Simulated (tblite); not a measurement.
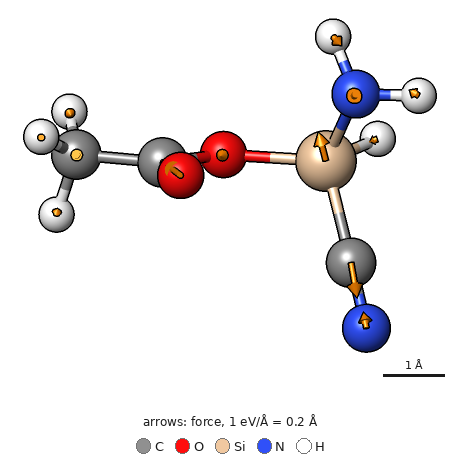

Starting geometry of C₃H₆N₂O₂Si with the computed forces as orange arrows. Style: ball-and-stick. Shown at a tilt.

Theory: tblite 0.8.0, GFN2-xTB geometry optimisation, gas phase. 

Q: Is this structure relaxed? If not, where do the atoms go?

A: It isn't relaxed: the largest force vector, on an O atom, is 4.24 eV/Å. The final displacements have little in common with the starting forces (cosine between the two patterns 0.25). The largest move after the best rigid fit is that of an H atom, 0.95 Å. Largest moves by element: H 0.95 Å, O 0.94 Å, C 0.32 Å, N 0.29 Å, Si 0.06 Å. Among the contacts that change: N–Si 1.801 → 1.706 Å, C–Si 1.801 → 1.879 Å, O–Si 1.724 → 1.656 Å, C–O 1.262 → 1.201 Å. Among the angles between lasting bonds that change: Si–N–H 106.0° → 122.4°, Si–N–H 107.0° → 118.5°, O–Si–H 112.4° → 102.3°. Among other motions, groups turn about C–C by about 40°, O–Si by about 25°. The energy falls by 20.4 kcal/mol in 149 geometry steps.

The GFN2-xTB geometry optimisation behind this (14 atoms in its input) needed 1.5 s of wall time on one thread of Arm Neoverse N1, with a peak memory of 0.18 GiB. The host was shared with other jobs, which can slow a run.
